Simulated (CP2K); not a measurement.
**PM6 run of BSi3H9 (SMILES [SiH3]B[SiH2][SiH3])**

What is the vertical singlet–triplet gap of BSi3H9 at PM6? 

The calculation is run with CP2K 2026.2.

3 further runs of the same task are left out: 2 that didn't finish, 1 set aside as unsound or not needed.

## 1. The system as given

The species is BSi3H9 (13 atoms), meant as a singlet with charge 0. As SMILES, `[SiH3]B[SiH2][SiH3]`. The shape comes from a force field and isn't a relaxed structure. This is one conformer, not always the lowest.

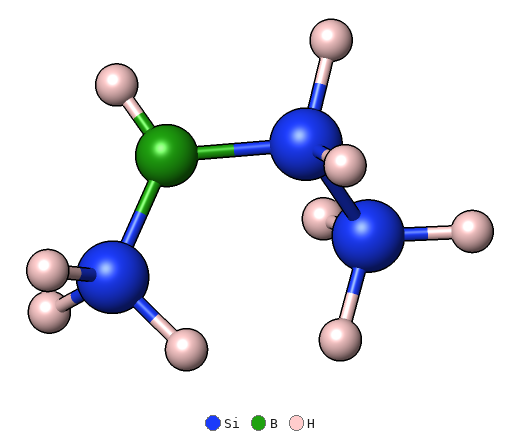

Viewed from a chosen angle; silicon blue, boron green, hydrogen pink.

## 2. Energy and forces at PM6

gas.inp

```
&GLOBAL
   PROJECT_NAME gas
   RUN_TYPE ENERGY_FORCE
   PRINT_LEVEL MEDIUM
&END GLOBAL
&FORCE_EVAL
   METHOD Quickstep
   &DFT
      &QS
         METHOD PM6
         EPS_DEFAULT 1.0E-10
         &SE
            &COULOMB
               CUTOFF [angstrom] 50
               RC_RANGE [angstrom] 0
            &END COULOMB
            &EXCHANGE
               CUTOFF [angstrom] 50
               RC_RANGE [angstrom] 0
            &END EXCHANGE
         &END SE
      &END QS
      &POISSON
         PERIODIC NONE
         POISSON_SOLVER ANALYTIC
      &END POISSON
      &SCF
         SCF_GUESS ATOMIC
         EPS_SCF 1.0E-07
         MAX_SCF 40
         &OT
            MINIMIZER DIIS
            PRECONDITIONER FULL_ALL
         &END OT
         &OUTER_SCF
            EPS_SCF 1.0E-07
            MAX_SCF 8
         &END OUTER_SCF
      &END SCF
      &PRINT
         &MOMENTS
            PERIODIC F
            REFERENCE COM
            MAX_MOMENT 1
         &END MOMENTS
         &MO_CUBES
            NLUMO 5
            NHOMO -1
            WRITE_CUBE F
         &END MO_CUBES
         &HIRSHFELD OFF
         &END HIRSHFELD
      &END PRINT
   &END DFT
   &SUBSYS
      &CELL
         ABC 20.8 20.2 21.3
         PERIODIC NONE
      &END CELL
      &COORD
         Si    -1.526600     0.932800     1.182400
         B      0.352500     0.930200     0.998500
         Si     1.192700    -0.624900     0.229300
         Si     0.567900    -0.929800    -1.846700
         H     -2.104600     2.098400     0.373800
         H     -1.936400     1.157200     2.585000
         H     -2.114800    -0.277600     0.664500
         H      1.041000     1.872100     1.348600
         H      0.908200    -1.790200     1.100100
         H      2.682900    -0.416000     0.249800
         H      1.137600    -2.124500    -2.397800
         H     -0.943400    -1.133200    -1.803600
         H      0.763500     0.270800    -2.669200
      &END COORD
      &TOPOLOGY
         &CENTER_COORDINATES
         &END CENTER_COORDINATES
      &END TOPOLOGY
   &END SUBSYS
   &PRINT
      &FORCES ON
      &END FORCES
   &END PRINT
&END FORCE_EVAL
```

The run is started by

```sh
$ OMP_NUM_THREADS=1 cp2k.psmp -i gas.inp -o gas.out
```

Standard output:

```text
CP2K| version string:                                       CP2K version 2026.2
[...]
 GLOBAL| Method name                                                        CP2K
[...]
 GLOBAL| Run type                                                   ENERGY_FORCE
[...]
                             - Atoms:                                         13
[...]
                             - Spherical basis functions:                     40
[...]
 Number of electrons:                                                         24
[...]
     1 OT DIIS     0.15E+00    0.0     0.22756552       -10.2649858650 -1.03E+01
[...]
    11 OT DIIS     0.15E+00    0.0     0.00000004       -14.3883980442 -1.56E-12
  *** SCF run converged in    11 steps ***
  Core-core repulsion energy [eV]:                           1074.43639436607350
  Core Hamiltonian energy [eV]:                              -540.53887422481910
  Two-electron integral energy [eV]:                        -1850.85148480607040
  Electronic energy [eV]:                                   -1465.96461662785418
  Total energy [eV]:                                         -391.52822226178085
  Atomic reference energy [eV]:                               396.36352905803716
  Heat of formation [kcal/mol]:                               111.50483249148313
[...]
 SE_DIPOLE| Moment [Debye]         -0.35470217       0.30158028       0.31691449
 SE_DIPOLE| Derivative [a.u.]       0.00000000       0.00000000       0.00000000
 *** WARNING in qs_scf_post_se.F:140 :: Printing of MO cube files not ***
 *** implemented for Semi-Empirical method.                           ***
 ENERGY| Total FORCE_EVAL ( QS ) energy [hartree]            -14.388398044205029
 FORCES| Atomic forces [hartree/bohr]
 FORCES|   Atom     x               y               z               |f|
 FORCES|      1 -4.55939767E-02  2.42442338E-02 -1.77080519E-03   5.16694236E-02
 FORCES|      2  3.52640905E-02  3.26799178E-02  1.35251549E-02   4.99445985E-02
 FORCES|      3  2.44836137E-02 -1.67209654E-02 -2.18422206E-02   3.68255431E-02
 FORCES|      4 -2.50383032E-02  1.12284227E-02  2.33175087E-02   3.60097253E-02
 FORCES|      5  5.36665724E-03 -7.47083899E-03  4.15245854E-03   1.00924406E-02
 FORCES|      6  5.64699883E-05 -1.32941397E-03  5.89343489E-03   6.04177997E-03
 FORCES|      7 -8.52960235E-03 -1.39910982E-02 -3.48171006E-03   1.67519327E-02
 FORCES|      8 -7.26983587E-03 -8.11412686E-03 -4.06188751E-03   1.16270589E-02
 FORCES|      9 -2.45205325E-03 -7.08873617E-03  5.82971002E-03   9.49990866E-03
 FORCES|     10  2.97311906E-03 -2.65252014E-03  1.21321202E-03   4.16499501E-03
 FORCES|     11  1.08492246E-02 -1.60633799E-02 -1.10837447E-02   2.23290672E-02
 FORCES|     12  4.82114980E-03 -1.03598452E-03 -2.91628208E-03   5.72900083E-03
 FORCES|     13  5.06944655E-03  6.31448978E-03 -8.77482892E-03   1.19402551E-02
[...]
```

It took 1.1 s on 1 thread of Arm Neoverse N1, shared host; peak memory 0.14 GiB.

## 3. The triplet, same level

gas.inp, as its differences from that of step 2:

```diff
@@ -8,2 +8,5 @@
    &DFT
+      MULTIPLICITY 3
+      LSD T
+      # Quickstep
       &QS
@@ -22,2 +25,3 @@
       &END QS
+      # cluster boundary conditions
       &POISSON
@@ -31,4 +35,4 @@
          &OT
-            MINIMIZER DIIS
-            PRECONDITIONER FULL_ALL
+            MINIMIZER CG
+            PRECONDITIONER FULL_SINGLE_INVERSE
          &END OT
@@ -36,3 +40,3 @@
             EPS_SCF 1.0E-07
-            MAX_SCF 8
+            MAX_SCF 10
          &END OUTER_SCF
@@ -54,3 +58,5 @@
    &END DFT
+   # structure
    &SUBSYS
+      # vacuum box
       &CELL
```

The run is started by

```sh
$ OMP_NUM_THREADS=1 cp2k.psmp -i gas.inp -o gas.out
```

Standard output, shortened:

```text
CP2K| version string:                                       CP2K version 2026.2
[...]
 GLOBAL| Method name                                                        CP2K
[...]
 GLOBAL| Run type                                                   ENERGY_FORCE
[...]
                             - Atoms:                                         13
[...]
                             - Spherical basis functions:                     40
[...]
 Number of electrons:                                                         13
[...]
     1 OT CG       0.80E-01    0.0     0.09610082       -10.3058880188 -1.03E+01
[...]
    18 OT CG       0.66E+00    0.0     0.00000005       -14.3456815682 -4.32E-12
  *** SCF run converged in    18 steps ***
  Core-core repulsion energy [eV]:                           1074.43639436607350
  Core Hamiltonian energy [eV]:                              -540.16396575528790
  Two-electron integral energy [eV]:                        -1849.27655289199424
  Electronic energy [eV]:                                   -1464.80224220128503
  Total energy [eV]:                                         -390.36584783521158
  Atomic reference energy [eV]:                               396.36352905803716
  Heat of formation [kcal/mol]:                               138.30982567771383
[...]
 SE_DIPOLE| Moment [Debye]         -0.15019131       1.19699832       0.99250003
 SE_DIPOLE| Derivative [a.u.]       0.00000000       0.00000000       0.00000000
 *** WARNING in qs_scf_post_se.F:140 :: Printing of MO cube files not ***
 *** implemented for Semi-Empirical method.                           ***
 ENERGY| Total FORCE_EVAL ( QS ) energy [hartree]            -14.345681568164004
[...]
```

Wall time 2.2 s (1 thread of Arm Neoverse N1, shared host); peak memory 0.14 GiB.

## 4. Summary of results

Level: PM6.

| quantity | value |
| --- | --- |
| singlet: total energy | -14.38840 Eh |
| singlet: dipole moment | 0.56 D |
| singlet: heat of formation at this unrelaxed shape | 111.5 kcal/mol |
| singlet: largest force on an atom | 2.657 eV/Å |
| triplet: total energy | -14.34568 Eh |
| triplet: dipole moment | 1.56 D |
| triplet: heat of formation at this unrelaxed shape | 138.3 kcal/mol |
| triplet: largest force on an atom | 2.487 eV/Å |
| vertical energy of the triplet above the singlet | 1.162 eV |

In words: At this shape the triplet lies 1.16 eV (112 kJ/mol) above the singlet. The largest force (singlet) is 2.66 eV/Å: the shape isn't a stationary point for this species at this level.
